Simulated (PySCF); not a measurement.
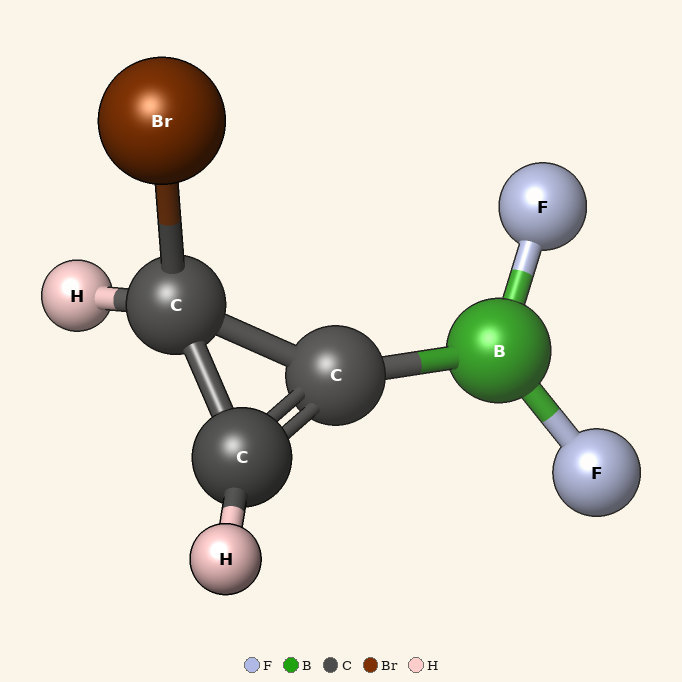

Computed geometry: PBE0-D3(BJ)/def2-SVP optimisation. No frequency run is at hand to confirm it as a minimum. Level of theory: B3LYP/def2-SVPD, gas phase (PySCF 2.14.0). Excitations: vertical, linear response.

Predict the main results.

The species is C₃H₂BBrF₂ (`FB(F)C1=C[C@H]1Br`).
- dipole moment: 2.51 D
- HOMO energy (Kohn–Sham orbital): −7.56 eV
- LUMO energy (Kohn–Sham orbital): −2.52 eV
- HOMO–LUMO gap: 5.04 eV
- mean static polarisability: 70.1 bohr³
- lowest vertical singlet excitation: 4.10 eV
- its oscillator strength: 0.012
- brightest of the 10 lowest singlets: 5.32 eV
- its oscillator strength: 0.13

The TDDFT B3LYP/def2-SVPD run behind this (9 atoms in its input) took 3.3 min on one thread of Arm Neoverse V1, with a peak memory of 0.84 GiB. The host was shared with other jobs.
